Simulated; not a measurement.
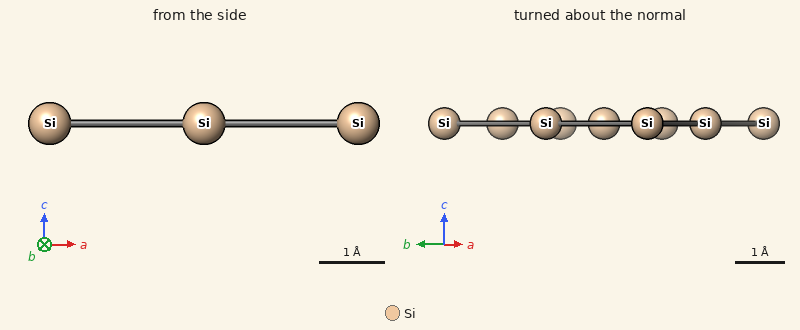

A ball-and-stick picture of a periodic sheet, seen from the side and turned about the normal. The surface normal points up in side views; the vacuum is left out. 3×3 cells are drawn in the plane, with atoms at the edges repeated.

The cell holds 1 Si.

Question: What is the slab's thickness, atom centre to atom centre?

Answer: About 0.0 Å from the lowest to the highest atom.

Question: What bonds hold it together?

Answer: The coordination shell of Si holds four Si in a square planar arrangement at about 2.4 Å. The contacts within bonding distance build Si layers parallel to the surface.

Source of the structure: a structure type filled with this element by a generator (whether the element takes this form wasn't checked). What is shown is the relaxed result from the program, DFT PBE, scalar-relativistic, plane waves, PAW.

Time and hardware: the PBE cell relaxation behind this needed 96 s (wall time) on one thread of Intel Xeon Platinum 8259CL (Skylake/Cascade Lake), with a peak memory of 0.55 GiB. The host was shared, and the program was a development build.
